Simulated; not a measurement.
# States layer by layer in Y/Pd(111)

The density of states of Y/Pd(111), projected onto the atoms of each layer (PBE, 6 × 6 k-points in the plane). Symbols along the top name the layers, the dashed line is the Fermi level. The brightest or darkest 1 % of values share one colour.

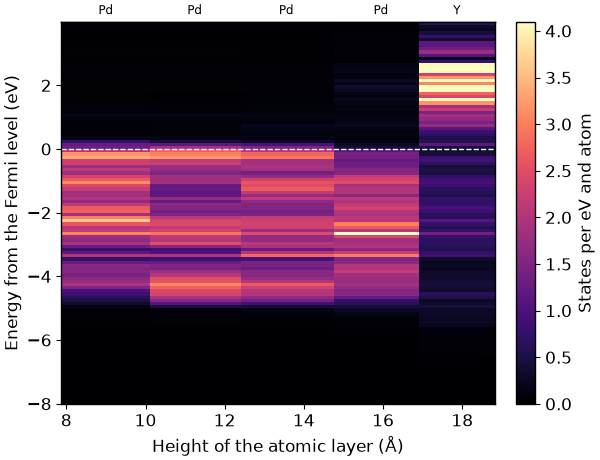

Within 1 eV of the Fermi level the Pd layer at 9.0 Å has the most states, 1.39 per eV and atom, and the Y layer at 17.9 Å (one atom a cell, where full layers have four) the fewest, 0.83. There is one Y atom to 26.2 Å² of surface. Y sits on the upper face alone, in fcc hollows; whether it would rather sit elsewhere isn't told here. The lower face is bare.

Unless a measurement is named, the values are calculated.

Measured cost: 4 min on 4 threads of Arm Neoverse V2, shared host (relaxation of atoms and DOS, PBE, YPd16, 17 atoms, k-mesh 6×6×1, cutoff 420 eV).
